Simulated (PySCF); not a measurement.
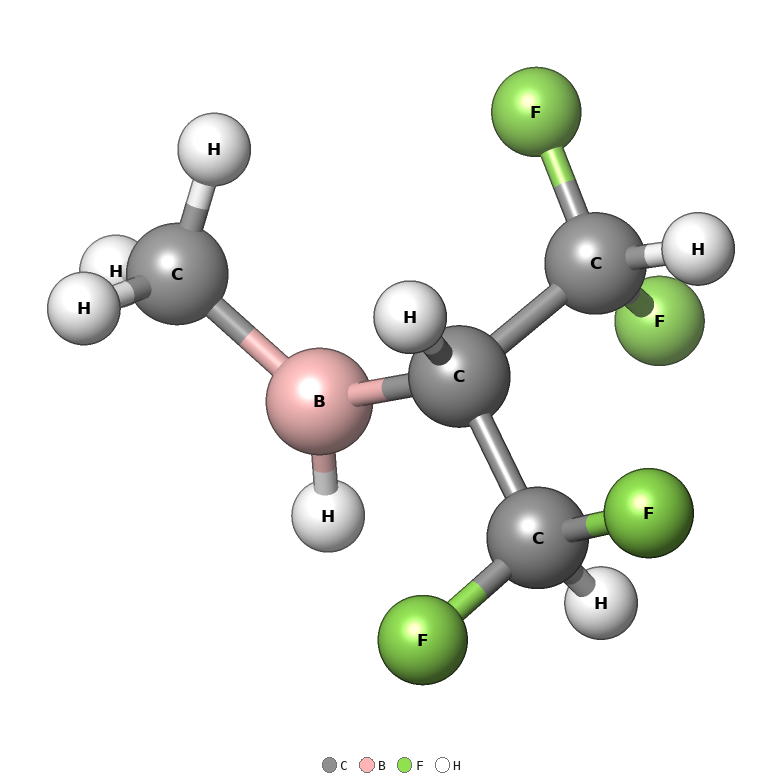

A ball-and-stick model of a molecule. Every bond is drawn as one stick, whatever its order.

Computed geometry: GFN2-xTB optimisation. No frequency run is at hand to confirm it as a minimum.

Question: What is the molecular formula?

Answer: C₄H₇BF₄, 16 atoms: 4 carbon, 7 hydrogen, 1 boron and 4 fluorine.

Question: Which point group does it belong to?

Answer: C1.

Question: Describe its rings.

Answer: It has no ring.

Question: What is its SMILES?

Answer: CBC(C(F)F)C(F)F

The parts below concern this one geometry. Atoms keep their numbers from picture to picture.

Shape

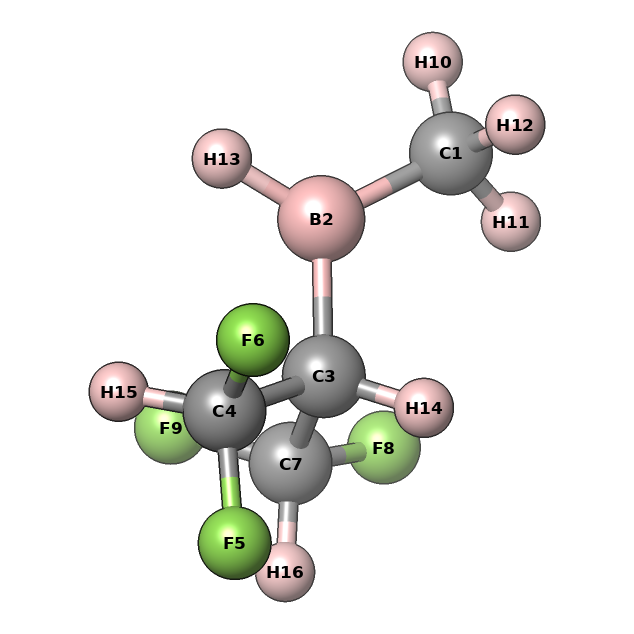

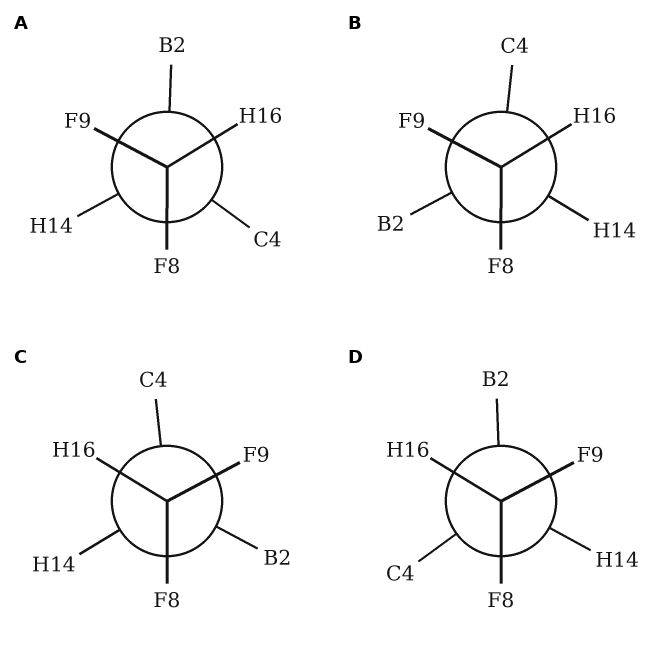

Distant atoms are faded towards the background colour. Bonds that would overlap in a projection are set slightly apart. No frequency run is at hand to confirm it as a minimum.

Question: Which Newman projection shows the view along C7–C3, with C7 in front?

Answer: B. The torsion angle F8–C7–C3–C4 is −174°, antiperiplanar (anti).

Dipole moment

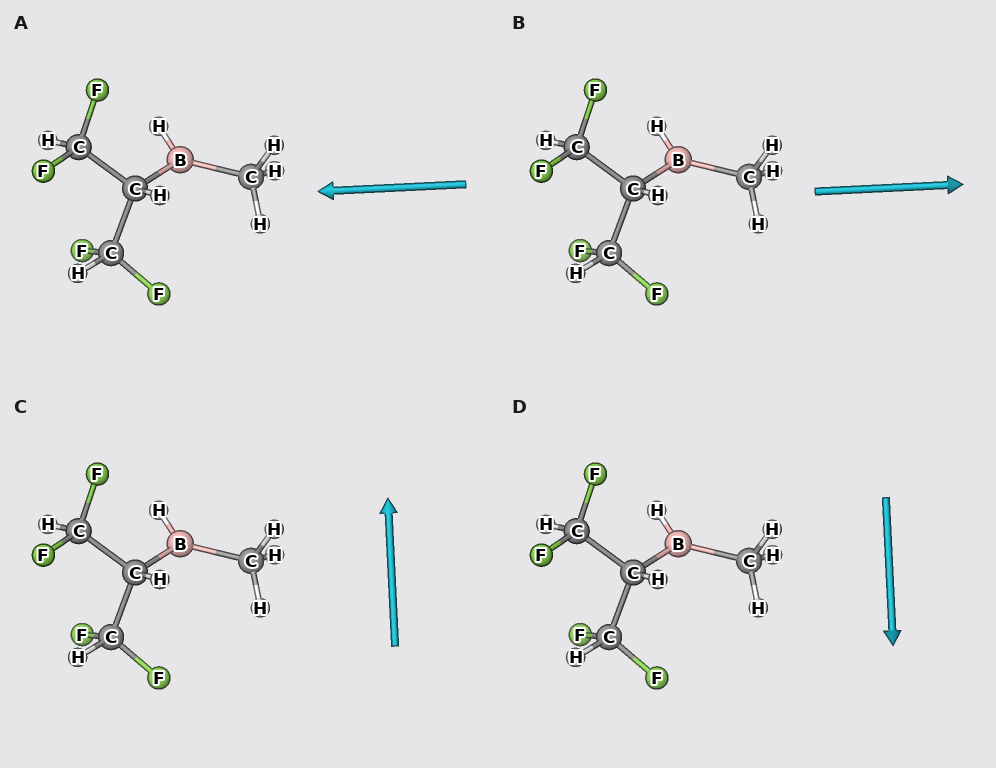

The same molecule four times, each with an arrow. No frequency run is at hand to confirm it as a minimum. Method: B3LYP/def2-SVPD, gas phase (PySCF 2.14.0).

Question: Which arrow points along the dipole moment, from the negative to the positive end?

Answer: B. The dipole moment is 1.02 D.

Excitation

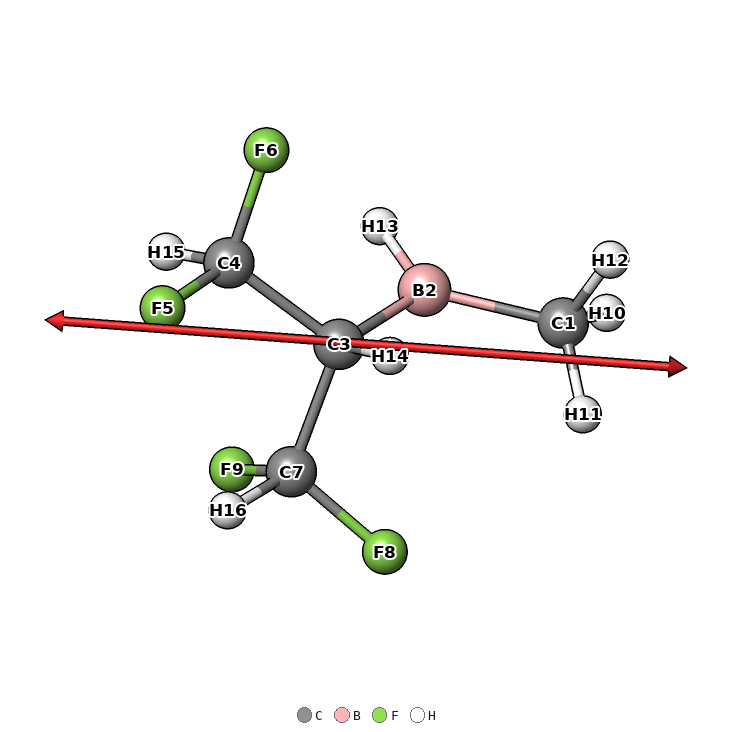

The double arrow shows the direction of the transition dipole to excited singlet state 6 (its length means nothing). No frequency run is at hand to confirm it as a minimum. Method: TDDFT B3LYP/def2-SVPD, vertical, gas phase, core orbitals frozen in the response (PySCF 2.14.0).

Question: How is the transition polarised?

Answer: Nearly parallel to the C1–B2 bond.

Question: Where does the transition lie, and how strong is it?

Answer: 8.57 eV (145 nm), oscillator strength 0.081, mainly HOMO−4 → LUMO (weight 0.57); transition dipole 1.58 D.

Polarisability

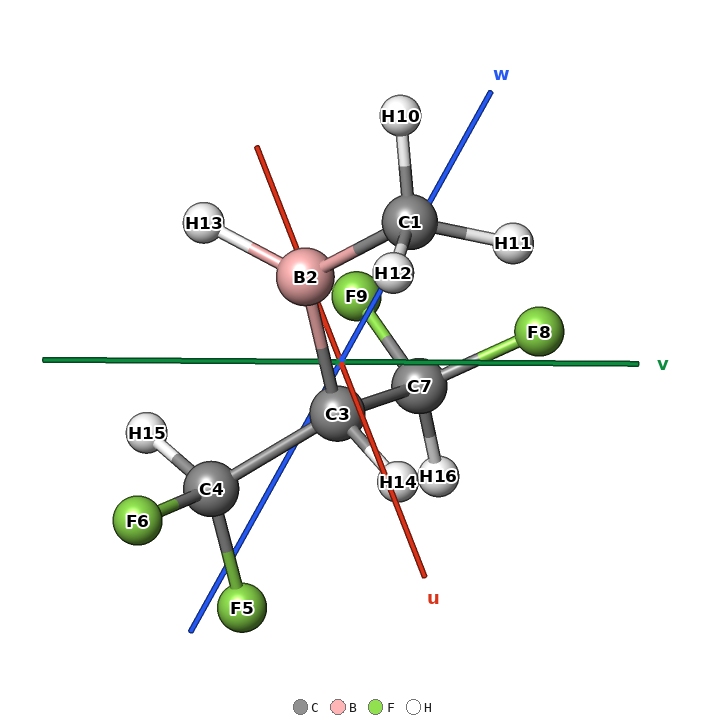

The lines u, v and w are the principal axes of the static dipole polarisability. No frequency run is at hand to confirm it as a minimum. Level of theory: B3LYP/def2-SVPD (PySCF 2.14.0).

Question: Along which axis is the molecule most polarisable, and along which least?

Answer: Most along w (close to the long direction C1···F5), least along u.

Question: Give the three principal values.

Answer: u 59.8, v 64.3, w 73.3 bohr³; mean 65.8, anisotropy 11.9 bohr³.

The geometry is semi-empirical. Around B such bond lengths and angles can be off by a tenth of an ångström or more and by several degrees, and values that hang on the shape move with them.

Timing: the TDDFT B3LYP/def2-SVPD run behind this (16 atoms in its input) took 2 min of wall time on one thread of Intel Xeon at 2.5 GHz, with a peak memory of 1 GiB. The host was shared with other jobs, which can slow a run.
